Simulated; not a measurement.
Molecular dynamics, with input and output: WH$_{5}$ClO$_{2}$ (part 1 of 6)

System: WH$_{5}$ClO$_{2}$.
Method: RKS PBE-D4/def2-SVP.

It belongs to a series of runs on one base structure; here: dynamics from the start.

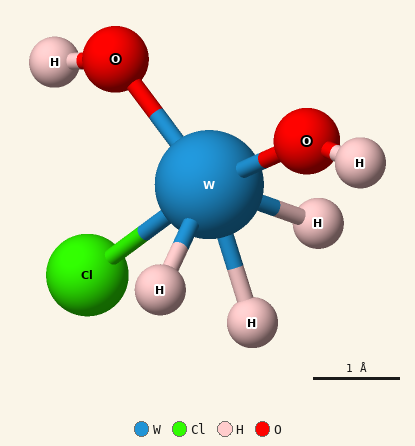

Figure 1. The input geometry (ball-and-stick view, seen at a tilt). Sticks mark near contacts. Bond lengths as drawn: Cl–W 2.39 Å, H–O 0.97 to 0.98 Å, H–W 1.69 to 1.71 Å and O–W 1.85 to 1.91 Å.

**Key numbers**

- outcome: finished
- mean temperature over the second half: 185 K
- trajectory: 250 steps, 125 fs
- ensemble: nvt_nose_hoover
- temperature in the input: 300.0 K
- time step: 0.5 fs
- potential energy (last step): −18510.3700 eV
- mean-field energy (last step): −18510.1585 eV
- largest force (length of the vector) (last step): 2.337 eV/Å
- hardware: 2 threads of Arm Neoverse V1, 24 GiB of memory available, shared host
- wall time: 11 min (CPU time 20 min)
- peak memory: 0.14 GiB

**Notes**

So short a trajectory is not equilibrated. The temperature stays far from the 300 K of the thermostat over the second half: the run isn't equilibrated.

**Input**
```yaml
crystal:
  periodic: [false, false, false]
  atoms:
    - { symbol: W, position_ang: [-0.273616, 0.045782, -0.151265] }
    - { symbol: Cl, position_ang: [-0.203377, -0.064849, 2.238793] }
    - { symbol: H, position_ang: [1.365536, 0.015832, 0.323569] }
    - { symbol: H, position_ang: [0.621819, 1.456044, 0.11473] }
    - { symbol: O, position_ang: [-2.139917, -0.055247, 0.251876] }
    - { symbol: H, position_ang: [-2.523564, -0.132298, 1.149166] }
    - { symbol: H, position_ang: [0.641182, -1.378948, -0.13551] }
    - { symbol: O, position_ang: [-0.026621, 0.278181, -1.968923] }
    - { symbol: H, position_ang: [0.569258, 0.501602, -2.705837] }
basis:
  gaussian: { orbitals: def2-SVP }
hamiltonian:
  xc: pbe
  dispersion: d4
md:
  timestep: 0.5
  n_steps: 250
  ensemble: nvt_nose_hoover
  temperature: 300.0
  initial_velocities: maxwell_boltzmann
  seed: 497241
```

Launched with:
```bash
dft run input.yaml --threads 2 --pin off --max-ram 3072MiB --backend cpu --events-out ev --progress --plain --runs-dir out
```

**Output**
```
Engine: dft, aarch64-unknown-linux-gnu
Functional definition: PBE
  parameter kappa = 0.804
  parameter beta = 0.06672455060314922
  exchange = pbe_x(kappa = kappa, mu = beta*pi^2/3)
  correlation = pbe_c(beta = beta)
1078 factors; their error is unknown
mean field evaluation 1: about -18500.4017 eV, gradient 7.4e1 eV
mean field evaluation 2: about -18369.9255 eV, gradient 2.4e2 eV
mean field evaluation 4: about -18507.8365 eV, gradient 3.2e1 eV
mean field evaluation 8: about -18510.4184 eV, gradient 6.5e-1 eV
mean field evaluation 16: about -18510.3665 eV, gradient 1.4e-3 eV
mean field -18510.36648035 eV, -680.2434213757 hartree, gradient 1.8e-5 eV, S^2 0.000000; 0 other end points of the search recorded, 0 dependent functions left out
the calculation of the forces begins
reference -18510.36654145 eV, -680.2434236214 hartree; 26, 26 occupied and 77, 77 virtual orbitals, 1078 factors
md step     0: t =     0.00 fs  T =   300.0 K  F+E_penalty+E_count = -18510.57875946 eV  E_kin = 0.271446 eV  conserved = -18510.30731346 eV  (31 SCF iters)
these checks for a lower state are left out or cut short: starts, cluster_reference, orbital_swaps, neighbouring_geometries, increment
1078 factors; their error is unknown
mean field -18510.36152022 eV, -680.2432390944 hartree, gradient 1.1e-5 eV, S^2 0.000000; 0 other end points of the search recorded, 0 dependent functions left out
the calculation of the forces begins
reference -18510.36158133 eV, -680.2432413402 hartree; 26, 26 occupied and 77, 77 virtual orbitals, 1078 factors
md step     1: t =     0.50 fs  T =   294.3 K  F+E_penalty+E_count = -18510.57343253 eV  E_kin = 0.266244 eV  conserved = -18510.30718844 eV  (33 SCF iters, 9 dispersion substeps)
[... from here on the SCF iterations and repeated set-up lines of each step are left out, up to the last step ...]
md step     2: t =     1.00 fs  T =   278.9 K  F+E_penalty+E_count = -18510.55930116 eV  E_kin = 0.252377 eV  conserved = -18510.30692459 eV  (33 SCF iters, 9 dispersion substeps)
md step     3: t =     1.50 fs  T =   258.4 K  F+E_penalty+E_count = -18510.54042268 eV  E_kin = 0.233798 eV  conserved = -18510.30662619 eV  (33 SCF iters, 9 dispersion substeps)
md step     4: t =     2.00 fs  T =   237.7 K  F+E_penalty+E_count = -18510.52145340 eV  E_kin = 0.215070 eV  conserved = -18510.30638795 eV  (33 SCF iters, 9 dispersion substeps)
md step     5: t =     2.50 fs  T =   220.9 K  F+E_penalty+E_count = -18510.50614140 eV  E_kin = 0.199879 eV  conserved = -18510.30627083 eV  (33 SCF iters, 9 dispersion substeps)
md step     6: t =     3.00 fs  T =   210.1 K  F+E_penalty+E_count = -18510.49633760 eV  E_kin = 0.190060 eV  conserved = -18510.30629358 eV  (33 SCF iters, 9 dispersion substeps)
md step     7: t =     3.50 fs  T =   204.8 K  F+E_penalty+E_count = -18510.49169165 eV  E_kin = 0.185286 eV  conserved = -18510.30643096 eV  (33 SCF iters, 9 dispersion substeps)
md step     8: t =     4.00 fs  T =   202.8 K  F+E_penalty+E_count = -18510.49006786 eV  E_kin = 0.183488 eV  conserved = -18510.30661690 eV  (33 SCF iters, 9 dispersion substeps)
md step     9: t =     4.50 fs  T =   201.0 K  F+E_penalty+E_count = -18510.48860644 eV  E_kin = 0.181899 eV  conserved = -18510.30675966 eV  (33 SCF iters, 9 dispersion substeps)
md step    10: t =     5.00 fs  T =   197.2 K  F+E_penalty+E_count = -18510.48516170 eV  E_kin = 0.178455 eV  conserved = -18510.30677637 eV  (33 SCF iters, 9 dispersion substeps)
md step    11: t =     5.50 fs  T =   191.2 K  F+E_penalty+E_count = -18510.47956032 eV  E_kin = 0.173009 eV  conserved = -18510.30664184 eV  (33 SCF iters, 9 dispersion substeps)
md step    12: t =     6.00 fs  T =   185.2 K  F+E_penalty+E_count = -18510.47392832 eV  E_kin = 0.167615 eV  conserved = -18510.30642629 eV  (33 SCF iters, 9 dispersion substeps)
md step    13: t =     6.50 fs  T =   182.8 K  F+E_penalty+E_count = -18510.47157205 eV  E_kin = 0.165436 eV  conserved = -18510.30627470 eV  (33 SCF iters, 9 dispersion substeps)
md step    14: t =     7.00 fs  T =   186.4 K  F+E_penalty+E_count = -18510.47477082 eV  E_kin = 0.168621 eV  conserved = -18510.30631766 eV  (33 SCF iters, 9 dispersion substeps)
md step    15: t =     7.50 fs  T =   195.0 K  F+E_penalty+E_count = -18510.48283176 eV  E_kin = 0.176461 eV  conserved = -18510.30657110 eV  (33 SCF iters, 9 dispersion substeps)
md step    16: t =     8.00 fs  T =   204.7 K  F+E_penalty+E_count = -18510.49186813 eV  E_kin = 0.185191 eV  conserved = -18510.30691577 eV  (33 SCF iters, 9 dispersion substeps)
md step    17: t =     8.50 fs  T =   209.6 K  F+E_penalty+E_count = -18510.49658530 eV  E_kin = 0.189686 eV  conserved = -18510.30717988 eV  (34 SCF iters, 9 dispersion substeps)
md step    18: t =     9.00 fs  T =   205.5 K  F+E_penalty+E_count = -18510.49288741 eV  E_kin = 0.185967 eV  conserved = -18510.30724556 eV  (32 SCF iters, 9 dispersion substeps)
md step    19: t =     9.50 fs  T =   191.2 K  F+E_penalty+E_count = -18510.47971819 eV  E_kin = 0.172991 eV  conserved = -18510.30709865 eV  (34 SCF iters, 9 dispersion substeps)
md step    20: t =    10.00 fs  T =   169.0 K  F+E_penalty+E_count = -18510.45933997 eV  E_kin = 0.152947 eV  conserved = -18510.30680913 eV  (34 SCF iters, 9 dispersion substeps)
md step    21: t =    10.50 fs  T =   144.0 K  F+E_penalty+E_count = -18510.43628407 eV  E_kin = 0.130260 eV  conserved = -18510.30648270 eV  (33 SCF iters, 9 dispersion substeps)
md step    22: t =    11.00 fs  T =   121.5 K  F+E_penalty+E_count = -18510.41569460 eV  E_kin = 0.109972 eV  conserved = -18510.30621996 eV  (33 SCF iters, 9 dispersion substeps)
md step    23: t =    11.50 fs  T =   106.3 K  F+E_penalty+E_count = -18510.40172623 eV  E_kin = 0.096168 eV  conserved = -18510.30609149 eV  (33 SCF iters, 9 dispersion substeps)
md step    24: t =    12.00 fs  T =   100.4 K  F+E_penalty+E_count = -18510.39640988 eV  E_kin = 0.090853 eV  conserved = -18510.30612600 eV  (34 SCF iters, 9 dispersion substeps)
md step    25: t =    12.50 fs  T =   103.3 K  F+E_penalty+E_count = -18510.39920614 eV  E_kin = 0.093511 eV  conserved = -18510.30630298 eV  (33 SCF iters, 9 dispersion substeps)
md step    26: t =    13.00 fs  T =   112.1 K  F+E_penalty+E_count = -18510.40735881 eV  E_kin = 0.101459 eV  conserved = -18510.30655212 eV  (34 SCF iters, 9 dispersion substeps)
md step    27: t =    13.50 fs  T =   122.6 K  F+E_penalty+E_count = -18510.41702505 eV  E_kin = 0.110959 eV  conserved = -18510.30676969 eV  (35 SCF iters, 9 dispersion substeps)
md step    28: t =    14.00 fs  T =   131.3 K  F+E_penalty+E_count = -18510.42489337 eV  E_kin = 0.118796 eV  conserved = -18510.30685939 eV  (34 SCF iters, 9 dispersion substeps)
md step    29: t =    14.50 fs  T =   136.7 K  F+E_penalty+E_count = -18510.42964232 eV  E_kin = 0.123683 eV  conserved = -18510.30678697 eV  (34 SCF iters, 9 dispersion substeps)
md step    30: t =    15.00 fs  T =   140.0 K  F+E_penalty+E_count = -18510.43240191 eV  E_kin = 0.126683 eV  conserved = -18510.30661856 eV  (34 SCF iters, 9 dispersion substeps)
md step    31: t =    15.50 fs  T =   143.9 K  F+E_penalty+E_count = -18510.43570263 eV  E_kin = 0.130185 eV  conserved = -18510.30649322 eV  (33 SCF iters, 9 dispersion substeps)
md step    32: t =    16.00 fs  T =   150.2 K  F+E_penalty+E_count = -18510.44136746 eV  E_kin = 0.135897 eV  conserved = -18510.30652868 eV  (33 SCF iters, 9 dispersion substeps)
md step    33: t =    16.50 fs  T =   158.2 K  F+E_penalty+E_count = -18510.44876399 eV  E_kin = 0.143186 eV  conserved = -18510.30672705 eV  (33 SCF iters, 9 dispersion substeps)
md step    34: t =    17.00 fs  T =   164.7 K  F+E_penalty+E_count = -18510.45478448 eV  E_kin = 0.149062 eV  conserved = -18510.30696977 eV  (33 SCF iters, 9 dispersion substeps)
md step    35: t =    17.50 fs  T =   165.6 K  F+E_penalty+E_count = -18510.45562616 eV  E_kin = 0.149872 eV  conserved = -18510.30710582 eV  (33 SCF iters, 9 dispersion substeps)
md step    36: t =    18.00 fs  T =   158.6 K  F+E_penalty+E_count = -18510.44907905 eV  E_kin = 0.143483 eV  conserved = -18510.30705312 eV  (34 SCF iters, 9 dispersion substeps)
md step    37: t =    18.50 fs  T =   144.3 K  F+E_penalty+E_count = -18510.43583018 eV  E_kin = 0.130558 eV  conserved = -18510.30683117 eV  (34 SCF iters, 9 dispersion substeps)
md step    38: t =    19.00 fs  T =   126.4 K  F+E_penalty+E_count = -18510.41922409 eV  E_kin = 0.114347 eV  conserved = -18510.30653028 eV  (32 SCF iters, 9 dispersion substeps)
md step    39: t =    19.50 fs  T =   109.8 K  F+E_penalty+E_count = -18510.40390149 eV  E_kin = 0.099382 eV  conserved = -18510.30625758 eV  (33 SCF iters, 9 dispersion substeps)
md step    40: t =    20.00 fs  T =    99.3 K  F+E_penalty+E_count = -18510.39412035 eV  E_kin = 0.089840 eV  conserved = -18510.30609701 eV  (33 SCF iters, 9 dispersion substeps)
md step    41: t =    20.50 fs  T =    97.5 K  F+E_penalty+E_count = -18510.39240402 eV  E_kin = 0.088206 eV  conserved = -18510.30609175 eV  (33 SCF iters, 9 dispersion substeps)
md step    42: t =    21.00 fs  T =   104.5 K  F+E_penalty+E_count = -18510.39884305 eV  E_kin = 0.094582 eV  conserved = -18510.30623719 eV  (33 SCF iters, 9 dispersion substeps)
md step    43: t =    21.50 fs  T =   118.0 K  F+E_penalty+E_count = -18510.41115952 eV  E_kin = 0.106745 eV  conserved = -18510.30648483 eV  (34 SCF iters, 9 dispersion substeps)
md step    44: t =    22.00 fs  T =   133.6 K  F+E_penalty+E_count = -18510.42549454 eV  E_kin = 0.120925 eV  conserved = -18510.30674963 eV  (34 SCF iters, 9 dispersion substeps)
md step    45: t =    22.50 fs  T =   147.1 K  F+E_penalty+E_count = -18510.43776035 eV  E_kin = 0.133133 eV  conserved = -18510.30693335 eV  (34 SCF iters, 9 dispersion substeps)
md step    46: t =    23.00 fs  T =   155.5 K  F+E_penalty+E_count = -18510.44517513 eV  E_kin = 0.140658 eV  conserved = -18510.30696331 eV  (34 SCF iters, 9 dispersion substeps)
md step    47: t =    23.50 fs  T =   158.2 K  F+E_penalty+E_count = -18510.44735710 eV  E_kin = 0.143114 eV  conserved = -18510.30683798 eV  (33 SCF iters, 9 dispersion substeps)
md step    48: t =    24.00 fs  T =   157.4 K  F+E_penalty+E_count = -18510.44629680 eV  E_kin = 0.142397 eV  conserved = -18510.30664666 eV  (33 SCF iters, 9 dispersion substeps)
md step    49: t =    24.50 fs  T =   156.2 K  F+E_penalty+E_count = -18510.44495839 eV  E_kin = 0.141332 eV  conserved = -18510.30652871 eV  (33 SCF iters, 9 dispersion substeps)
md step    50: t =    25.00 fs  T =   156.5 K  F+E_penalty+E_count = -18510.44516746 eV  E_kin = 0.141649 eV  conserved = -18510.30657970 eV  (33 SCF iters, 9 dispersion substeps)
md step    51: t =    25.50 fs  T =   157.6 K  F+E_penalty+E_count = -18510.44618495 eV  E_kin = 0.142635 eV  conserved = -18510.30677469 eV  (33 SCF iters, 9 dispersion substeps)
md step    52: t =    26.00 fs  T =   156.4 K  F+E_penalty+E_count = -18510.44508306 eV  E_kin = 0.141492 eV  conserved = -18510.30698130 eV  (33 SCF iters, 9 dispersion substeps)
md step    53: t =    26.50 fs  T =   149.4 K  F+E_penalty+E_count = -18510.43872415 eV  E_kin = 0.135225 eV  conserved = -18510.30705534 eV  (33 SCF iters, 9 dispersion substeps)
md step    54: t =    27.00 fs  T =   135.6 K  F+E_penalty+E_count = -18510.42594740 eV  E_kin = 0.122727 eV  conserved = -18510.30693429 eV  (33 SCF iters, 9 dispersion substeps)
md step    55: t =    27.50 fs  T =   116.9 K  F+E_penalty+E_count = -18510.40856478 eV  E_kin = 0.105761 eV  conserved = -18510.30666132 eV  (33 SCF iters, 9 dispersion substeps)
md step    56: t =    28.00 fs  T =    97.7 K  F+E_penalty+E_count = -18510.39075224 eV  E_kin = 0.088388 eV  conserved = -18510.30634637 eV  (33 SCF iters, 9 dispersion substeps)
md step    57: t =    28.50 fs  T =    83.3 K  F+E_penalty+E_count = -18510.37738412 eV  E_kin = 0.075367 eV  conserved = -18510.30610672 eV  (33 SCF iters, 9 dispersion substeps)
md step    58: t =    29.00 fs  T =    77.8 K  F+E_penalty+E_count = -18510.37220063 eV  E_kin = 0.070365 eV  conserved = -18510.30602425 eV  (32 SCF iters, 9 dispersion substeps)
md step    59: t =    29.50 fs  T =    82.5 K  F+E_penalty+E_count = -18510.37650314 eV  E_kin = 0.074668 eV  conserved = -18510.30612474 eV  (33 SCF iters, 9 dispersion substeps)
md step    60: t =    30.00 fs  T =    95.9 K  F+E_penalty+E_count = -18510.38872191 eV  E_kin = 0.086751 eV  conserved = -18510.30637677 eV  (33 SCF iters, 9 dispersion substeps)
md step    61: t =    30.50 fs  T =   113.6 K  F+E_penalty+E_count = -18510.40490104 eV  E_kin = 0.102744 eV  conserved = -18510.30670170 eV  (33 SCF iters, 9 dispersion substeps)
md step    62: t =    31.00 fs  T =   130.0 K  F+E_penalty+E_count = -18510.41994436 eV  E_kin = 0.117662 eV  conserved = -18510.30699293 eV  (33 SCF iters, 9 dispersion substeps)
md step    63: t =    31.50 fs  T =   140.4 K  F+E_penalty+E_count = -18510.42929558 eV  E_kin = 0.127046 eV  conserved = -18510.30714795 eV  (33 SCF iters, 9 dispersion substeps)
md step    64: t =    32.00 fs  T =   142.0 K  F+E_penalty+E_count = -18510.43053706 eV  E_kin = 0.128526 eV  conserved = -18510.30710903 eV  (33 SCF iters, 9 dispersion substeps)
md step    65: t =    32.50 fs  T =   135.6 K  F+E_penalty+E_count = -18510.42426172 eV  E_kin = 0.122661 eV  conserved = -18510.30689937 eV  (33 SCF iters, 9 dispersion substeps)
md step    66: t =    33.00 fs  T =   124.4 K  F+E_penalty+E_count = -18510.41367907 eV  E_kin = 0.112541 eV  conserved = -18510.30662741 eV  (33 SCF iters, 9 dispersion substeps)
md step    67: t =    33.50 fs  T =   112.9 K  F+E_penalty+E_count = -18510.40293663 eV  E_kin = 0.102167 eV  conserved = -18510.30643597 eV  (33 SCF iters, 9 dispersion substeps)
md step    68: t =    34.00 fs  T =   104.3 K  F+E_penalty+E_count = -18510.39494844 eV  E_kin = 0.094365 eV  conserved = -18510.30641564 eV  (33 SCF iters, 9 dispersion substeps)
md step    69: t =    34.50 fs  T =    98.9 K  F+E_penalty+E_count = -18510.39002877 eV  E_kin = 0.089475 eV  conserved = -18510.30654406 eV  (33 SCF iters, 9 dispersion substeps)
md step    70: t =    35.00 fs  T =    94.7 K  F+E_penalty+E_count = -18510.38622450 eV  E_kin = 0.085664 eV  conserved = -18510.30670445 eV  (33 SCF iters, 9 dispersion substeps)
md step    71: t =    35.50 fs  T =    89.1 K  F+E_penalty+E_count = -18510.38105864 eV  E_kin = 0.080579 eV  conserved = -18510.30677257 eV  (33 SCF iters, 9 dispersion substeps)
md step    72: t =    36.00 fs  T =    80.9 K  F+E_penalty+E_count = -18510.37342079 eV  E_kin = 0.073160 eV  conserved = -18510.30669493 eV  (33 SCF iters, 9 dispersion substeps)
md step    73: t =    36.50 fs  T =    71.3 K  F+E_penalty+E_count = -18510.36442365 eV  E_kin = 0.064481 eV  conserved = -18510.30650617 eV  (33 SCF iters, 9 dispersion substeps)
md step    74: t =    37.00 fs  T =    63.3 K  F+E_penalty+E_count = -18510.35692037 eV  E_kin = 0.057307 eV  conserved = -18510.30629317 eV  (34 SCF iters, 9 dispersion substeps)
md step    75: t =    37.50 fs  T =    60.6 K  F+E_penalty+E_count = -18510.35418422 eV  E_kin = 0.054827 eV  conserved = -18510.30614607 eV  (34 SCF iters, 9 dispersion substeps)
md step    76: t =    38.00 fs  T =    65.5 K  F+E_penalty+E_count = -18510.35849341 eV  E_kin = 0.059271 eV  conserved = -18510.30612524 eV  (33 SCF iters, 9 dispersion substeps)
md step    77: t =    38.50 fs  T =    78.4 K  F+E_penalty+E_count = -18510.37016572 eV  E_kin = 0.070955 eV  conserved = -18510.30624643 eV  (33 SCF iters, 9 dispersion substeps)
md step    78: t =    39.00 fs  T =    97.3 K  F+E_penalty+E_count = -18510.38729491 eV  E_kin = 0.088016 eV  conserved = -18510.30648025 eV  (32 SCF iters, 9 dispersion substeps)
md step    79: t =    39.50 fs  T =   118.1 K  F+E_penalty+E_count = -18510.40621511 eV  E_kin = 0.106863 eV  conserved = -18510.30676013 eV  (33 SCF iters, 9 dispersion substeps)
md step    80: t =    40.00 fs  T =   136.2 K  F+E_penalty+E_count = -18510.42256487 eV  E_kin = 0.123222 eV  conserved = -18510.30699815 eV  (33 SCF iters, 9 dispersion substeps)
md step    81: t =    40.50 fs  T =   147.5 K  F+E_penalty+E_count = -18510.43267467 eV  E_kin = 0.133497 eV  conserved = -18510.30711357 eV  (32 SCF iters, 9 dispersion substeps)
md step    82: t =    41.00 fs  T =   150.3 K  F+E_penalty+E_count = -18510.43483040 eV  E_kin = 0.135999 eV  conserved = -18510.30706445 eV  (33 SCF iters, 9 dispersion substeps)
md step    83: t =    41.50 fs  T =   145.4 K  F+E_penalty+E_count = -18510.42989574 eV  E_kin = 0.131554 eV  conserved = -18510.30687486 eV  (33 SCF iters, 9 dispersion substeps)
md step    84: t =    42.00 fs  T =   136.0 K  F+E_penalty+E_count = -18510.42090779 eV  E_kin = 0.123097 eV  conserved = -18510.30663261 eV  (33 SCF iters, 9 dispersion substeps)
md step    85: t =    42.50 fs  T =   126.4 K  F+E_penalty+E_count = -18510.41169956 eV  E_kin = 0.114345 eV  conserved = -18510.30644977 eV  (33 SCF iters, 9 dispersion substeps)
md step    86: t =    43.00 fs  T =   119.5 K  F+E_penalty+E_count = -18510.40517228 eV  E_kin = 0.108128 eV  conserved = -18510.30639907 eV  (33 SCF iters, 9 dispersion substeps)
md step    87: t =    43.50 fs  T =   116.4 K  F+E_penalty+E_count = -18510.40218488 eV  E_kin = 0.105324 eV  conserved = -18510.30646767 eV  (33 SCF iters, 9 dispersion substeps)
md step    88: t =    44.00 fs  T =   116.1 K  F+E_penalty+E_count = -18510.40174104 eV  E_kin = 0.105031 eV  conserved = -18510.30656975 eV  (33 SCF iters, 9 dispersion substeps)
md step    89: t =    44.50 fs  T =   116.9 K  F+E_penalty+E_count = -18510.40227289 eV  E_kin = 0.105775 eV  conserved = -18510.30661369 eV  (33 SCF iters, 9 dispersion substeps)
md step    90: t =    45.00 fs  T =   118.1 K  F+E_penalty+E_count = -18510.40303648 eV  E_kin = 0.106850 eV  conserved = -18510.30656535 eV  (34 SCF iters, 9 dispersion substeps)
md step    91: t =    45.50 fs  T =   120.3 K  F+E_penalty+E_count = -18510.40467443 eV  E_kin = 0.108864 eV  conserved = -18510.30645889 eV  (34 SCF iters, 9 dispersion substeps)
md step    92: t =    46.00 fs  T =   125.2 K  F+E_penalty+E_count = -18510.40873846 eV  E_kin = 0.113306 eV  conserved = -18510.30636303 eV  (34 SCF iters, 9 dispersion substeps)
md step    93: t =    46.50 fs  T =   134.3 K  F+E_penalty+E_count = -18510.41664577 eV  E_kin = 0.121539 eV  conserved = -18510.30633912 eV  (34 SCF iters, 9 dispersion substeps)
md step    94: t =    47.00 fs  T =   147.9 K  F+E_penalty+E_count = -18510.42871243 eV  E_kin = 0.133861 eV  conserved = -18510.30641582 eV  (33 SCF iters, 9 dispersion substeps)
md step    95: t =    47.50 fs  T =   164.7 K  F+E_penalty+E_count = -18510.44368229 eV  E_kin = 0.149037 eV  conserved = -18510.30658251 eV  (33 SCF iters, 9 dispersion substeps)
md step    96: t =    48.00 fs  T =   181.7 K  F+E_penalty+E_count = -18510.45887661 eV  E_kin = 0.164435 eV  conserved = -18510.30679509 eV  (33 SCF iters, 9 dispersion substeps)
md step    97: t =    48.50 fs  T =   195.3 K  F+E_penalty+E_count = -18510.47088734 eV  E_kin = 0.176709 eV  conserved = -18510.30698946 eV  (33 SCF iters, 9 dispersion substeps)
md step    98: t =    49.00 fs  T =   202.0 K  F+E_penalty+E_count = -18510.47660980 eV  E_kin = 0.182809 eV  conserved = -18510.30709745 eV  (31 SCF iters, 9 dispersion substeps)
md step    99: t =    49.50 fs  T =   200.1 K  F+E_penalty+E_count = -18510.47432100 eV  E_kin = 0.181041 eV  conserved = -18510.30707231 eV  (33 SCF iters, 9 dispersion substeps)
md step   100: t =    50.00 fs  T =   189.9 K  F+E_penalty+E_count = -18510.46441826 eV  E_kin = 0.171786 eV  conserved = -18510.30690874 eV  (33 SCF iters, 9 dispersion substeps)
md step   101: t =    50.50 fs  T =   174.1 K  F+E_penalty+E_count = -18510.44948196 eV  E_kin = 0.157560 eV  conserved = -18510.30665448 eV  (33 SCF iters, 9 dispersion substeps)
md step   102: t =    51.00 fs  T =   157.2 K  F+E_penalty+E_count = -18510.43350786 eV  E_kin = 0.142259 eV  conserved = -18510.30639969 eV  (33 SCF iters, 9 dispersion substeps)
```
